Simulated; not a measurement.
# The stack of 1T-SnSe2 under Ga2Se2, shifted by two thirds of the diagonal between two gates, part 2 of 4

Aim: screening and gap of the neutral stack of 1T-SnSe2 under Ga2Se2, shifted by two thirds of the diagonal between oppositely charged gates.

Plane-wave DFT, PBE-D3(BJ), built-in PAW (the session's first sound run).

So far. Step 2 (Relaxing the slab): The lattice constant a goes from 3.846 to 3.800 Å.

## 3. Gated layer, displacement field 0, start network

The slab is cut off from its images along the normal. Two sheets of opposite charge stand for the gates, so the stack stays neutral in a displacement field; barriers ahead of the sheets keep electrons from leaking to them. The uncharged case sets the zero.

The cell differs from the one that the last finished run ended in (c 50.580 → 50.840 Å).

The input, input.yaml:

```yaml
crystal:
  lattice:
    - [3.7997727291, 0.0, 0.0]
    - [-1.8998863646, 3.290699712, 0.0]
    - [0.0, 0.0, 50.840090062]
  atoms:
    - { symbol: Se, position: [0.6666666667, 0.3333333333, 0.3914233821] }
    - { symbol: Sn, position: [0.0, 0.0, 0.4230196493] }
    - { symbol: Se, position: [0.3333333333, 0.6666666667, 0.454619227] }
    - { symbol: Se, position: [0.0, 0.0, 0.514614416] }
    - { symbol: Ga, position: [0.6666666667, 0.3333333333, 0.5374933737] }
    - { symbol: Ga, position: [0.6666666667, 0.3333333333, 0.5856128724] }
    - { symbol: Se, position: [0.0, 0.0, 0.6085766179] }
  periodic: [true, true, false]
  symmetry: { detect: true }
kpoints:
  mp_grid: { grid: [24, 24, 1] }
  band_path:
    path: [[0, 0, 0], [0.5, 0, 0], [0.33333333, 0.33333333, 0], [0, 0, 0]]
    npoints: 16
hamiltonian:
  xc: pbe
  dispersion: d3bj
scf:
  occupations: { method: fermi_dirac, width: 0.02585 }
  convergence: { dr2_threshold: 1.0e-10 }
output:
  forces: true
  eigenvalues: true
  dos: { projected: true, e_range: [-3, 3], de: 0.01 }
  write_potential: true
  write_density: true
  volumetric_format: npy
  elf: true
external_charges:
  - { charge: 0, barrier: 10, axis: 3, height: 35.44, sigma: 0.25 }
  - { charge: 0, barrier: 10, axis: 3, height: 15.4, sigma: 0.25 }
```

Started as:

```bash
dft run input.yaml --threads 4 --pin off --max-ram 12288MiB --backend cpu --events-out ev --progress --plain --runs-dir out
```

Numbers of over 12 decimals in the logs are rounded to 6 here.

Log:

```text
[...]
Crystal: 7 atoms, lattice volume = 635.700 Å³
Basis set: ecut = 420 eV, 12445 PW (Γ), exchange–correlation on 54×54×720 points (8 copies of the dense FFT grid, shifted against one another)
Bands: 63, of which v1, the nominal top of the filled ones, is band 52 counted from 1 (51 counted from 0)
Symmetry: 6 space group operations
[...]
k-points: 61 of 576 (time reversal used)
[...]
SCF iter   1: F=—  HF=-35471.820794 eV  |F-HF|=—  |Δ(HF+E_count)|=         —  Δρ=1.00e-3  dr2=4.19e-2  ethr=1.77e-3  ⟨swp⟩=14.4  Hψ=23838  notcnv=0  defer=48
[...]
SCF iter  16: F=-35471.808527 eV  HF=-35471.808527 eV  |F-HF|=4.07e-10  |Δ(HF+E_count)|=  2.69e-10  Δρ=2.10e-8  dr2=1.32e-11  ethr=1.00e-12  ⟨swp⟩=6.9  Hψ=19940  notcnv=0
SCF 1 converged in 16 iterations: F = -35471.808527 eV  dr2 = 1.32e-11
[...]
NSCF: frozen V_eff on 49 k-points
WARN: The output density's exchange-correlation potential varies sharply where the density is thin. Do not read a vacuum level from v_tot or v_xc, or from such a field of the output density. On a cell that repeats whose density bears no net charge and no dipole along the vacuum's axis use v_es (v_loc + v_h of the components); under efield.dipole_correction with no amplitude use v_es + v_field, which holds any externa [...]
SCF converged after 16 iterations
Free energy (F): -35471.808527 eV
[...]
Internal energy: -35471.808522 eV  (E = F + TS)
E sigma→0 (E₀):  -35471.808524 eV
Entropy (-TS):   -0.000005 eV (-0.001 meV/atom)
Fermi energy:    -5.378303 eV
[...]
--- Forces (eV/Å), atoms and charges each counted from 1 ---
  atom   1  Se    -0.00000000     0.00000000    -0.00071999
  atom   2  Sn    -0.00000000     0.00000000     0.00159000
  atom   3  Se     0.00000000    -0.00000000    -0.00125093
  atom   4  Se     0.00000000    -0.00000000    -0.00147543
  atom   5  Ga    -0.00000000     0.00000000     0.00213721
  atom   6  Ga    -0.00000000     0.00000000    -0.00033640
  atom   7  Se     0.00000000    -0.00000000    -0.00000713
  external charge   1     0.00000000     0.00000000     0.00045946
  external charge   2     0.00000000     0.00000000    -0.00039707
  max |Σ_I F_I| component, the external charges' with the atoms': 2.83e-7 eV/Å
--- Band table (eV; the first three rows and the last of 61) ---
  k-point 0: bands = [... 48 lower, -6.3148, -5.9759, -5.9759, -5.7913, -4.2914, -3.5877, -2.9538, -2.7079, ... 7 higher]
  k-point 1: bands = [... 48 lower, -6.3500, -6.0902, -5.9516, -5.7241, -4.1463, -3.4944, -2.8267, -2.5767, ... 7 higher]
  k-point 2: bands = [... 48 lower, -6.4311, -6.3785, -5.9174, -5.6524, -3.8504, -3.2763, -2.5315, -2.2765, ... 7 higher]
  k-point 60: bands = [... 48 lower, -7.3960, -7.2407, -6.9012, -6.8550, -4.1183, -3.1846, -2.5519, -1.1424, ... 7 higher]
```

It took 2.4 min on 4 threads of Arm Neoverse V2, shared host; peak memory 2.6 GiB.

The column dr2 measures how far the density is from self-consistency, as an energy; F and HF (Harris–Foulkes) agree once it is small.

Numbers from this step:

- gap along the path: 0.4354 eV
- smallest direct gap along the path: 1.100 eV
- gap, the smaller of path and mesh: 0.4354 eV
- potential beyond the upper barrier and gate, less the barrier, from the Fermi level: 5.368 eV

Running mean over a fixed 2.7 Å (it still follows the layers) of the planar mean; beyond a gate it holds the 10 eV model barrier. The electron's electrostatic potential energy less the Fermi level by z:

```
z (Å)  electron's electrostatic potential energy less the Fermi level (eV)
  5.0                                                                 15.4
  7.5                                                                 15.4
 10.0                                                                 15.4
 12.5                                                                 15.4
 15.0                                                                 11.9
 17.5                                                                 5.16
 20.0                                                                -1.78
 22.5                                                                -2.70
 25.0                                                                 1.14
 27.5                                                                -2.45
 30.0                                                                -3.15
 32.5                                                                 3.43
 35.0                                                                 8.73
 37.5                                                                 15.4
 40.0                                                                 15.4
 42.5                                                                 15.4
 45.0                                                                 15.4
```

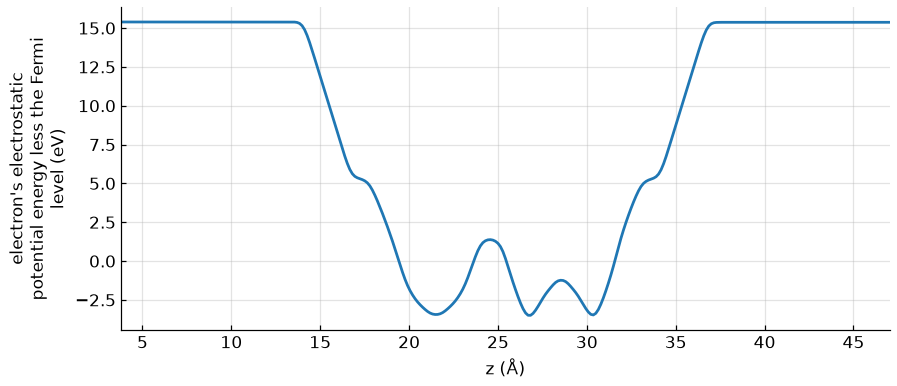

Electron's electrostatic potential energy less the Fermi level, plotted against z.

The density of states has structure finer than the step of the table below, so its rows give means over 0.25 eV, whole bins alone (the curve runs from -3 to 2.19 eV). Peaks (eV: height): -2.490: 8.10, -2.260: 8.27, -2.130: 16.1, -1.570: 8.66, -1.390: 9.88, -1.210: 11.1, -1.110: 8.13.

Density of states against energy, zero at the Fermi level of the run, which the smearing sets inside the gap; means over each step:

```
energy (eV)  density of states (states/eV a cell)
      -2.75                                  5.20
      -2.50                                  5.45
      -2.25                                  6.87
      -2.00                                  5.67
      -1.75                                  5.48
      -1.50                                  6.97
      -1.25                                  6.76
      -1.00                                  5.23
      -0.75                                  2.94
      -0.50                                  1.81
      -0.25                                  1.49
       0.00                                     0
       0.25                                 0.417
       0.50                                 0.712
       0.75                                 0.856
       1.00                                  1.16
       1.25                                  2.29
       1.50                                  1.31
       1.75                                  1.37
       2.00                                  2.04
```

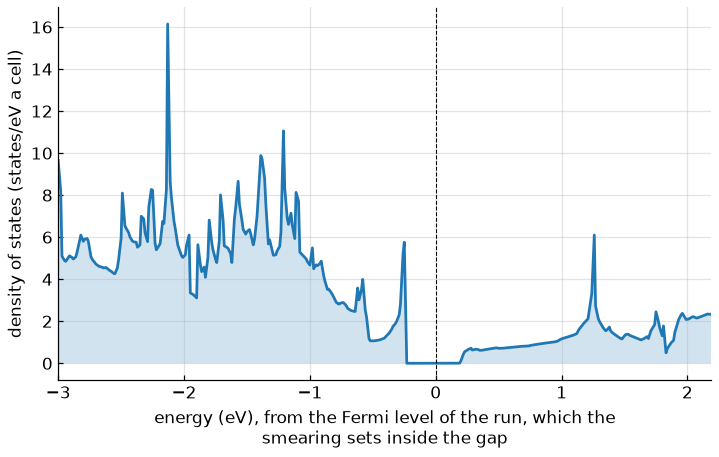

Density of states against energy.

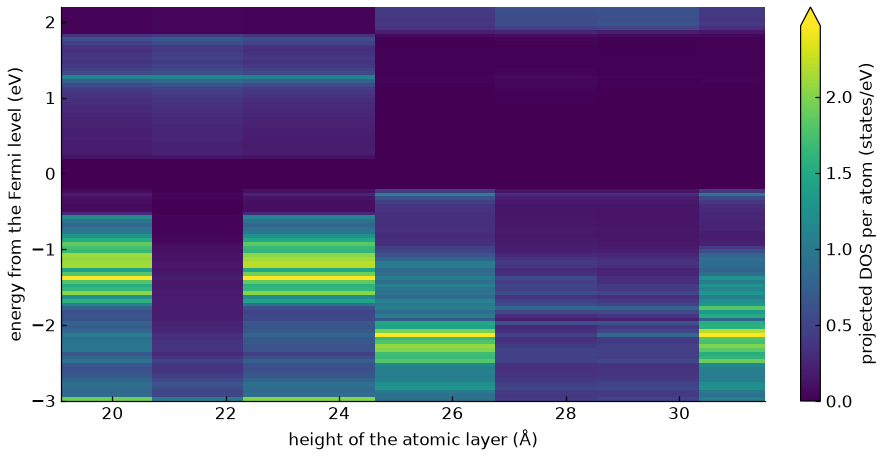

Projected DOS per atom over height of the atomic layer and energy from the Fermi level. Layers: Se Sn Se Se Ga Ga Se from below.

Electronic bands along the path, in eV, zero at the Fermi level of the run, which the smearing sets inside the gap:

```
point  band 49  band 50  band 51  band 52  band 53  band 54  band 55  band 56
    Γ    -0.94    -0.60    -0.60    -0.41     1.09     1.79     2.42     2.67
    M    -2.13    -1.82    -1.22    -0.91     0.19     1.81     1.89     3.50
    K    -2.02    -1.86    -1.52    -1.48     1.26     2.19     2.83     4.24
    Γ    -0.94    -0.60    -0.60    -0.41     1.09     1.79     2.42     2.67
```

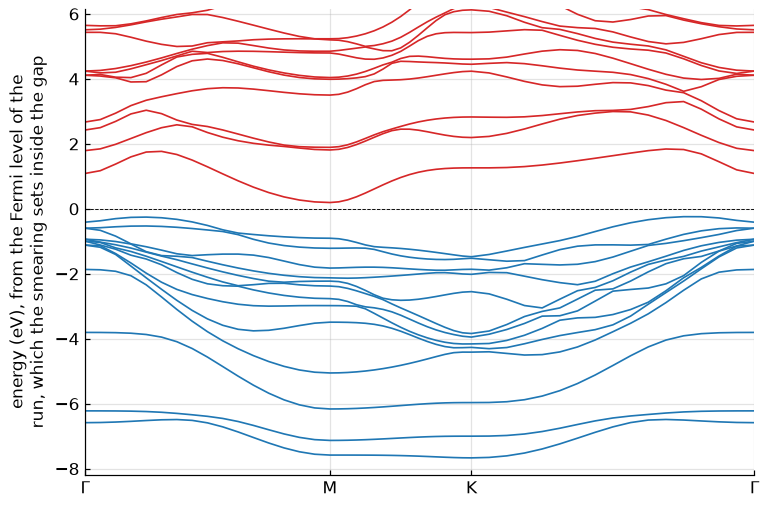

Electronic bands along the path; lines of filled and empty bands in two colours.

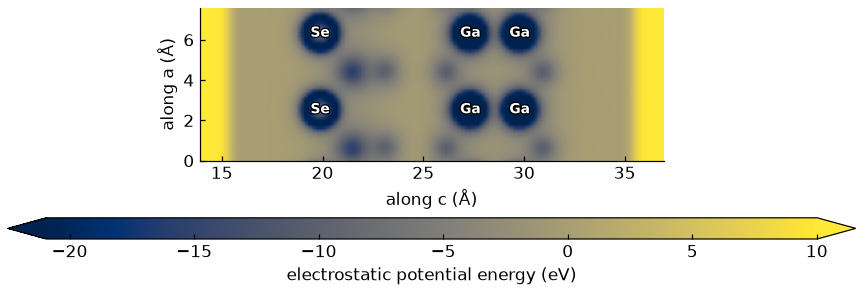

Electrostatic potential energy in the ca plane at fractional y = 0.333, with atoms of Se and Ga within 0.2 Å of it. With pseudopotentials it is smooth inside the atoms' cores, unlike the true potential. The far vacuum is left out of the map.

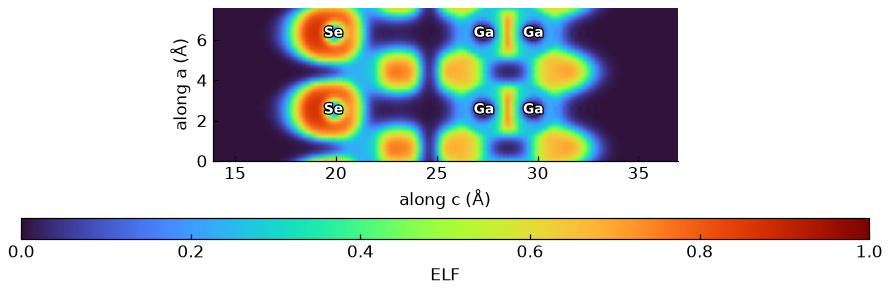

ELF in the ca plane at fractional y = 0.333, with atoms of Se and Ga within 0.2 Å of it. It is the smooth field of the valence electrons, not physical close to the nuclei. The far vacuum is left out of the map.

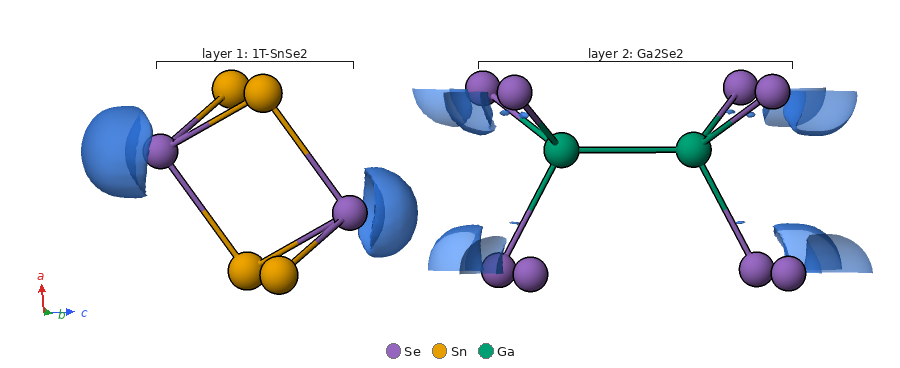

Surface of ELF = 0.81. Bonds to atoms that aren't drawn are left out.

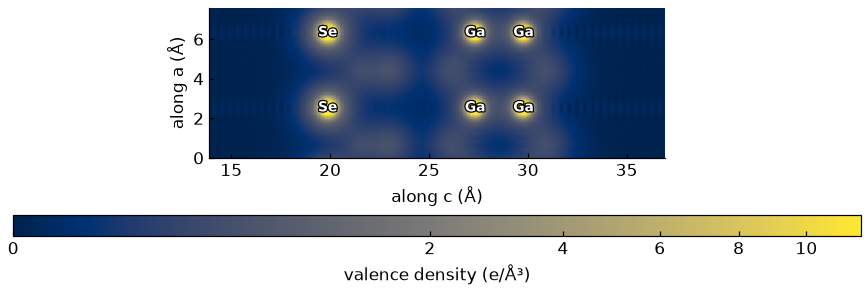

Valence density in the ca plane at fractional y = 0.333, with atoms of Se and Ga within 0.2 Å of it. It is the smooth field of the valence electrons, not physical close to the nuclei. The colour scale is stretched toward low values. The far vacuum is left out of the map.

The gap, the smaller of path and mesh, is 0.435 eV.

## 4. Gated layer, displacement field 0.905 V/nm

Changes to input.yaml since step 3:

```diff
@@ -29,3 +29,2 @@
   eigenvalues: true
-  dos: { projected: true, e_range: [-3, 3], de: 0.01 }
   write_potential: true
@@ -33,5 +32,6 @@
   volumetric_format: npy
-  elf: true
 external_charges:
   - { charge: 0, barrier: 10, axis: 3, height: 35.44, sigma: 0.25 }
+  - { charge: -0.006252, axis: 3, height: 36.94, sigma: 0.5 }
   - { charge: 0, barrier: 10, axis: 3, height: 15.4, sigma: 0.25 }
+  - { charge: 0.006252, axis: 3, height: 13.9, sigma: 0.5 }
```

Log:

```text
[...]
Crystal: 7 atoms, lattice volume = 635.700 Å³
Basis set: ecut = 420 eV, 12445 PW (Γ), exchange–correlation on 54×54×720 points (8 copies of the dense FFT grid, shifted against one another)
Bands: 63, of which v1, the nominal top of the filled ones, is band 52 counted from 1 (51 counted from 0)
Symmetry: 6 space group operations
[...]
k-points: 61 of 576 (time reversal used)
[...]
SCF iter  18: F=-35471.805746 eV  HF=-35471.805746 eV  |F-HF|=2.33e-10  |Δ(HF+E_count)|=  1.24e-10  Δρ=2.32e-8  dr2=7.13e-12  ethr=1.00e-12  ⟨swp⟩=22.2  Hψ=28308  notcnv=0
SCF 1 converged in 18 iterations: F = -35471.805746 eV  dr2 = 7.13e-12
[...]
SCF converged after 18 iterations
Free energy (F): -35471.805746 eV
[...]
Internal energy: -35471.805727 eV  (E = F + TS)
E sigma→0 (E₀):  -35471.805737 eV
Entropy (-TS):   -0.000019 eV (-0.003 meV/atom)
Fermi energy:    -5.386850 eV
[...]
--- Forces (eV/Å), atoms and charges each counted from 1 ---
  atom   1  Se    -0.00000000     0.00000000    -0.01350280
  atom   2  Sn     0.00000000     0.00000000     0.02514045
  atom   3  Se     0.00000000    -0.00000000    -0.01178164
  atom   4  Se     0.00000000    -0.00000000    -0.01355026
  atom   5  Ga    -0.00000000     0.00000000     0.01380394
  atom   6  Ga    -0.00000000     0.00000000     0.01319451
  atom   7  Se     0.00000000    -0.00000000    -0.01327016
  external charge   1     0.00000000     0.00000000     0.00041001
  external charge   2     0.00000000     0.00000000    -0.00028286
  external charge   3     0.00000000     0.00000000    -0.00044357
  external charge   4     0.00000000     0.00000000     0.00028280
  max |Σ_I F_I| component, the external charges' with the atoms': 4.25e-7 eV/Å
--- Band table (eV; the first three rows and the last of 61) ---
  k-point 0: bands = [... 48 lower, -6.2854, -6.0213, -6.0213, -5.7642, -4.3052, -3.5783, -2.9164, -2.7519, ... 7 higher]
  k-point 1: bands = [... 48 lower, -6.3130, -6.1346, -5.9972, -5.6979, -4.1651, -3.4808, -2.7890, -2.6212, ... 7 higher]
  k-point 2: bands = [... 48 lower, -6.4211, -6.3897, -5.9631, -5.6244, -3.8814, -3.2519, -2.4935, -2.3219, ... 7 higher]
  k-point 60: bands = [... 48 lower, -7.3633, -7.1998, -6.9432, -6.9003, -4.1639, -3.1470, -2.5164, -1.1050, ... 7 higher]
```

Wall time 2.3 min (4 threads); peak memory 2.2 GiB.

Numbers from this step:

```yaml
gap_along_the_path: 0.3627 eV
gap_the_smaller_of_path_and_mesh: 0.3627 eV
potential_beyond_the_upper_barrier_and_gate_less_the_barrier_from_the_fermi_level: 5.868 eV
```

The electronic bands at the labelled points (eV, zero at the Fermi level of the run, which the smearing sets inside the gap):

```csv
point,band 49,band 50,band 51,band 52,band 53,band 54,band 55,band 56
Γ,-0.90,-0.63,-0.63,-0.38,1.08,1.81,2.47,2.63
M,-2.08,-1.79,-1.23,-0.94,0.16,1.85,1.94,3.47
K,-1.98,-1.81,-1.56,-1.51,1.22,2.24,2.87,4.28
Γ,-0.90,-0.63,-0.63,-0.38,1.08,1.81,2.47,2.63
```

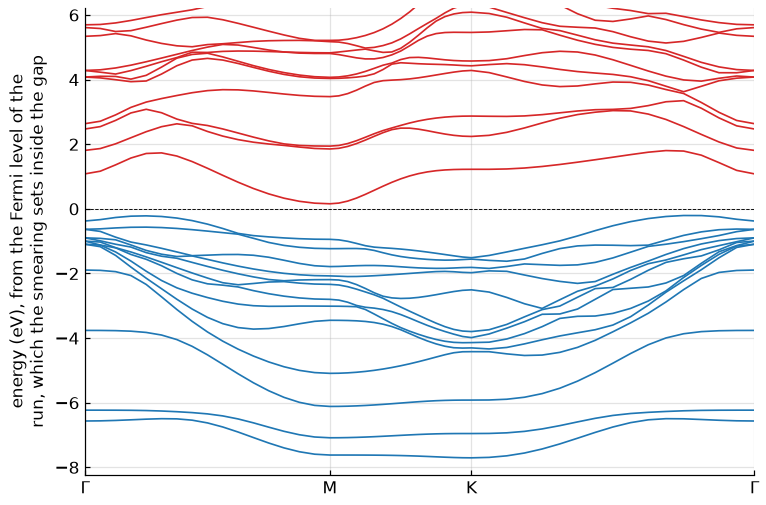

Electronic bands along the path; lines of filled and empty bands in two colours.

The gap, the smaller of path and mesh, is 0.363 eV.

## 5. Gated layer, displacement field 1.81 V/nm

Changes to input.yaml since step 4:

```diff
@@ -34,4 +34,4 @@
   - { charge: 0, barrier: 10, axis: 3, height: 35.44, sigma: 0.25 }
-  - { charge: -0.006252, axis: 3, height: 36.94, sigma: 0.5 }
+  - { charge: -0.012504, axis: 3, height: 36.94, sigma: 0.5 }
   - { charge: 0, barrier: 10, axis: 3, height: 15.4, sigma: 0.25 }
-  - { charge: 0.006252, axis: 3, height: 13.9, sigma: 0.5 }
+  - { charge: 0.012504, axis: 3, height: 13.9, sigma: 0.5 }
```

Log:

```text
[...]
Crystal: 7 atoms, lattice volume = 635.700 Å³
Basis set: ecut = 420 eV, 12445 PW (Γ), exchange–correlation on 54×54×720 points (8 copies of the dense FFT grid, shifted against one another)
Bands: 63, of which v1, the nominal top of the filled ones, is band 52 counted from 1 (51 counted from 0)
Symmetry: 6 space group operations
[...]
k-points: 61 of 576 (time reversal used)
[...]
--- Band table (eV; the first three rows and the last of 61) ---
  k-point 0: bands = [... 48 lower, -6.2439, -6.0660, -6.0660, -5.7390, -4.3233, -3.5671, -2.8805, -2.7957, ... 7 higher]
  k-point 1: bands = [... 48 lower, -6.2705, -6.1792, -6.0422, -5.6729, -4.1884, -3.4654, -2.7531, -2.6654, ... 7 higher]
  k-point 2: bands = [... 48 lower, -6.4633, -6.3467, -6.0085, -5.5974, -3.9159, -3.2268, -2.4577, -2.3668, ... 7 higher]
  k-point 60: bands = [... 48 lower, -7.3351, -7.1598, -6.9853, -6.9434, -4.2097, -3.1115, -2.4833, -1.0697, ... 7 higher]
[key lines of the parts left out:]
SCF converged after 15 iterations
Free energy (F): -35471.797140 eV
Fermi energy:    -5.395706 eV
```

Wall time 2.3 min (4 threads); peak memory 2.2 GiB; 9 min of CPU time.

Electronic bands along the path, in eV, zero at the Fermi level of the run, which the smearing sets inside the gap:

| point | band 49 | band 50 | band 51 | band 52 | band 53 | band 54 | band 55 | band 56 |
| --- | --- | --- | --- | --- | --- | --- | --- | --- |
| Γ | -0.85 | -0.67 | -0.67 | -0.34 | 1.07 | 1.83 | 2.52 | 2.60 |
| M | -2.03 | -1.75 | -1.25 | -0.98 | 0.12 | 1.89 | 1.99 | 3.44 |
| K | -1.94 | -1.76 | -1.59 | -1.55 | 1.19 | 2.28 | 2.91 | 4.33 |
| Γ | -0.85 | -0.67 | -0.67 | -0.34 | 1.07 | 1.83 | 2.52 | 2.60 |

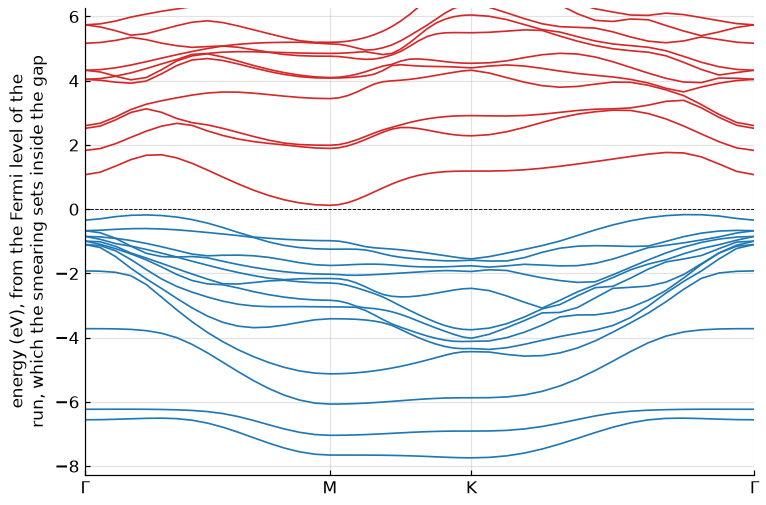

Electronic bands along the path; lines of filled and empty bands in two colours.

The gap, the smaller of path and mesh, is 0.290 eV.

[end of part 2 of 4]

[Logs are printed without paths, hosts, clocks, repeated set-up lines and the standing remarks that a program may print on its own settings, such as how far it seeks lower states.]

[Hosts, paths, dates, database ids (printed as entryN), source tags and the programs' standing remarks are cut or masked in the printed files.]

[Maps of the electrostatic potential energy from the program leave out the sawtooth potential of an applied field or a dipole correction, so their vacuum need not be flat; planar profiles and work functions include it.]
